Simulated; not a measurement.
**CH6ClFSi2: energies of removing a hydrogen in Python**

The task is energies of removing a hydrogen, for CH6ClFSi2.

All numbers are computed with an electronic-structure code, driven from Python. Level of theory: r2SCAN+D4/def2-SVP.

### Step 1. The system

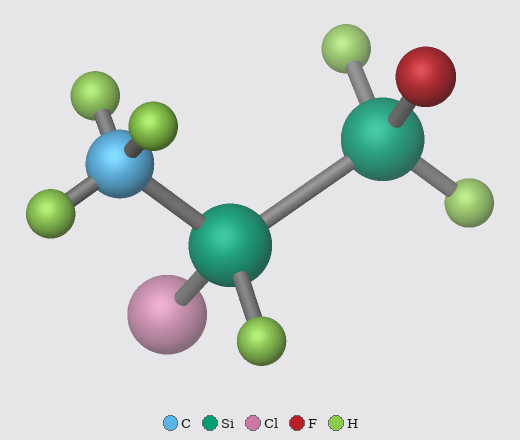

The starting structure, viewed from a chosen angle; carbon blue, silicon teal, chlorine pink, fluorine red, hydrogen green.

ch6clfsi2.xyz, read by the script:

```xyz
11

C    -1.16060   -0.82240    0.90140
Si    0.43340    0.03880    0.71170
Cl    1.86640   -1.30770    1.20970
Si    0.78620    0.78570   -1.46110
F    -0.46210    1.78750   -1.87000
H    -1.30650   -1.62060    0.21660
H    -1.33400   -1.13670    1.91550
H    -1.98650   -0.06680    0.65620
H     0.55840    1.18120    1.72700
H     2.01680    1.47560   -1.60310
H     0.65390   -0.37160   -2.38340
```

### Step 2. Script

Contents of ch6clfsi2_bde.py:

```python
"""X-H bond energies of CH6ClFSi2 without relaxation."""

import dft


def energy(molecule, charge=0, unpaired=0):
    calc = molecule.calculation().basis(gaussian="def2-SVP").functional("r2scan", dispersion="d4")
    if charge:
        calc = calc.charge(charge)
    if unpaired:
        calc = calc.spin("collinear", total=unpaired)
    return calc.run(threads=1, backend="cpu").report["free_energy_ev"]

def without(molecule, index):
    rest = dft.Crystal.molecule()
    for i, site in enumerate(molecule.cartesian_sites):
        if i != index:
            rest = rest.atom(site.symbol, site.position_ang)
    return rest


def main() -> None:
    mol = dft.Crystal.molecule_from_extxyz("ch6clfsi2.xyz")

    whole = energy(mol, 0)
    hydrogen = energy(dft.Crystal.molecule().atom("H", (0, 0, 0)), 0, 1)
    print(f"E(molecule) = {whole:.5f} eV, E(H) = {hydrogen:.5f} eV")
    for index in [7, 8, 10]:
        radical = energy(without(mol, index), 0, 1)
        print(f"H{index}: homolysis {(radical + hydrogen - whole):.3f} eV")
        anion = energy(without(mol, index), -1)
        print(f"H{index}: loss of a proton {(anion - whole):.3f} eV")


if __name__ == "__main__":
    main()
```

### Step 3. The input behind the calls

The engine receives this input (first run):

```yaml
crystal:
  periodic: [false, false, false]
  atoms:
    - { symbol: C, position_ang: [-1.1606, -0.8224, 0.9014] }
    - { symbol: Si, position_ang: [0.4334, 0.0388, 0.7117] }
    - { symbol: Cl, position_ang: [1.8664, -1.3077, 1.2097] }
    - { symbol: Si, position_ang: [0.7862, 0.7857, -1.4611] }
    - { symbol: F, position_ang: [-0.4621, 1.7875, -1.87] }
    - { symbol: H, position_ang: [-1.3065, -1.6206, 0.2166] }
    - { symbol: H, position_ang: [-1.334, -1.1367, 1.9155] }
    - { symbol: H, position_ang: [-1.9865, -0.0668, 0.6562] }
    - { symbol: H, position_ang: [0.5584, 1.1812, 1.727] }
    - { symbol: H, position_ang: [2.0168, 1.4756, -1.6031] }
    - { symbol: H, position_ang: [0.6539, -0.3716, -2.3834] }
basis:
  gaussian:
    orbitals: def2-SVP
hamiltonian:
  xc: r2scan
  dispersion: d4
```

### Step 4. Launch

On the command line:

```
> python ch6clfsi2_bde.py
```

Output:

```text
E(molecule) = -32116.55264 eV, E(H) = -13.58417 eV
H7: homolysis 4.690 eV
H7: loss of a proton 17.173 eV
H8: homolysis 3.847 eV
H8: loss of a proton 16.717 eV
H10: homolysis 3.920 eV
H10: loss of a proton 16.612 eV
```

It took 72 s on 1 thread of Arm Neoverse V2, shared host; peak memory 0.29 GiB.

### Step 5. Inputs of later runs

The engine's inputs for some of the other runs:

Run 3, against run 1:

```diff
@@ -11 +10,0 @@
-    - { symbol: H, position_ang: [-1.9865, -0.0668, 0.6562] }
@@ -20,0 +20,3 @@
+magnetization:
+  spin_polarized: true
+  initial_magnetization: 1.0
```

Run 6, against run 1:

```diff
@@ -12 +11,0 @@
-    - { symbol: H, position_ang: [0.5584, 1.1812, 1.727] }
@@ -20,0 +20 @@
+total_charge: -1.0
```

Run 7, against run 1:

```diff
@@ -14 +13,0 @@
-    - { symbol: H, position_ang: [0.6539, -0.3716, -2.3834] }
@@ -20,0 +20,3 @@
+magnetization:
+  spin_polarized: true
+  initial_magnetization: 1.0
```

### Step 6. What the script built

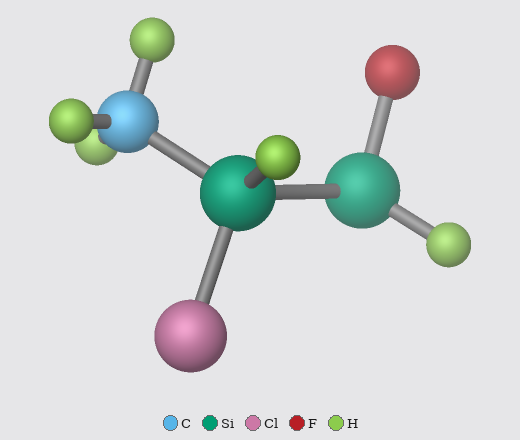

The system of run 8 as the script built it (10 atoms; carbon blue, silicon teal, chlorine pink, fluorine red, hydrogen green).

### Step 7. The engine's runs

The 8 runs, in the order started:

```tsv
run	system	unpaired or total moment	energy (eV)	<S²>	SCF cycles	CPU time (s)
1	CH6ClFSi2	not set	-32116.5526	0.00	17	7.7
2	H	1	-13.5842	0.75	5	0.24
3	CH5ClFSi2	1	-32098.2789	0.75	19	14
4	CH5ClFSi2, charge -1	not set	-32099.3795	0.00	18	7.1
5	CH5ClFSi2	1	-32099.1210	0.75	18	14
6	CH5ClFSi2, charge -1	not set	-32099.8353	0.00	18	7.1
7	CH5ClFSi2	1	-32099.0481	0.75	18	14
8	CH5ClFSi2, charge -1	not set	-32099.9409	0.00	18	7
```

Totals carry meaning only in balanced differences at one level of theory.

### Step 8. What came out

```
                                              quantity                          value
weakest bond to hydrogen among those tried (homolysis)  H8 (counted from 0), 3.847 eV
            easiest loss of a proton among those tried                 H10, 16.612 eV
                                         runs compared                              8
```

In words: Atoms are numbered as in the script, from 0. The fragments aren't relaxed and zero-point energy is left out, so these aren't bond dissociation enthalpies. Losing a bare proton in the gas phase costs far more than homolysis, as charges must be parted. All 8 runs converged (5 to 19 cycles). What to keep in mind:
- The geometry is a force-field or estimated start, not a minimum of this method, and the basis set is short of its limit. All parts are taken at fixed geometry, without zero-point energy.
- Anions want diffuse functions, which this basis lacks.
